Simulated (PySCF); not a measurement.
## Electronic structure of C5HN (SMILES C#CC#CC#N) in real space

```xyz
7

C    -2.5006    0.4988    0.1909
C    -1.3195    0.2594    0.1574
C     0.0087   -0.0061    0.1209
C     1.1961   -0.2428    0.0884
C     2.5304   -0.5093    0.0520
N     3.6639   -0.7360    0.0208
H    -3.5450    0.7069    0.2193
```

Geometry: PBE0-D3(BJ)/def2-TZVP.

Method: PySCF 2.14.0, PBE0/pcSseg-2, SCF density, gas phase, non-relativistic.

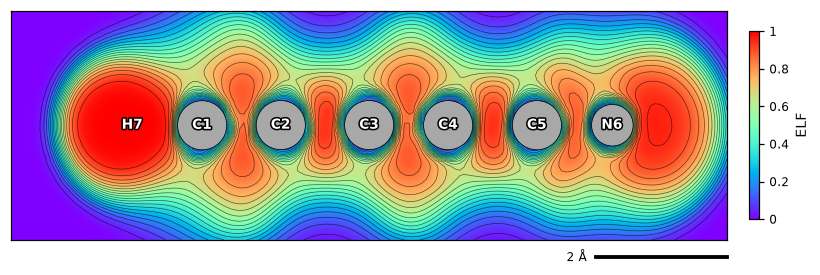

Figure 1. ELF on a plane that holds the molecular axis. Grey discs cover the atomic cores.

> Interpret the plot.

Atoms in the plane: C, N and H.
C–N (1.16 Å): the ELF peaks at about 0.85 between the atoms (a short, multiple covalent bond).
C–C (1.21 Å): the ELF peaks at about 0.85 between the atoms (a multiple bond).
C–H (1.07 Å): the ELF climbs to about 1 towards the hydrogen, as it does in any bond to H: an ordinary covalent bond to hydrogen.
C–C (1.35 Å): the ELF peaks at about 0.95 between the atoms (localised, covalent bonding).
The ELF also peaks beside N6, away from the bonds: lone-pair regions.

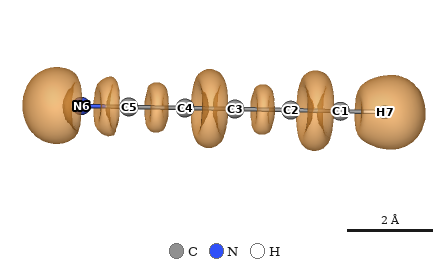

Figure 2. Isosurface of the ELF at 0.8 (orange), seen from one side. Only the valence region is drawn (cores and ρ < 0.01 e/Å³ removed).

> Identify the bonds, lone pairs and shells in this picture.

The ELF exceeds this value in four regions between bonded C–C atoms (shared pairs), one region between bonded C–N atoms (shared pairs), one region around a hydrogen nucleus and one lobe on N, pointing away from the bonds (lone pairs).

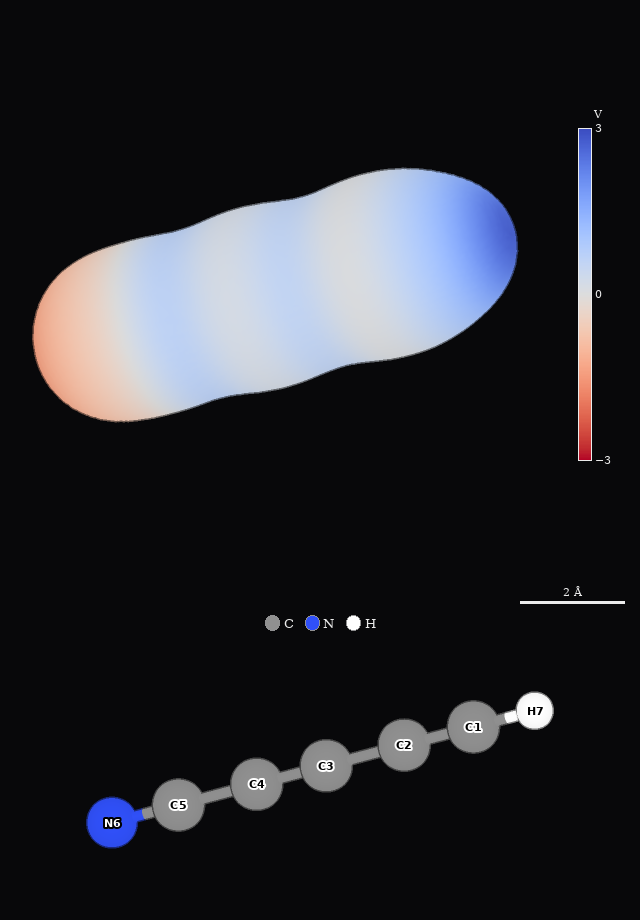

Figure 3. The molecular electrostatic potential painted on the density surface at 0.002 e/bohr³, seen at a tilt; the colour scale runs from red (negative) to blue (positive). The bare structure is drawn below in the same view.

> Which sites attract a positive test charge, and which a negative one?

A positive charge is drawn to the negative regions and a negative charge to the positive ones. The most negative region (about −1.6 V) lies over N6, the most positive (about +2.6 V) over H7. N6 is a likely acceptor of a hydrogen bond.

Time and hardware: the PBE0/pcSseg-2 NMR shielding run behind this (7 atoms in its input) took 18 s of wall time on one thread of Intel Xeon 6975P-C, with a peak memory of 0.8 GiB. The host was shared with other jobs.
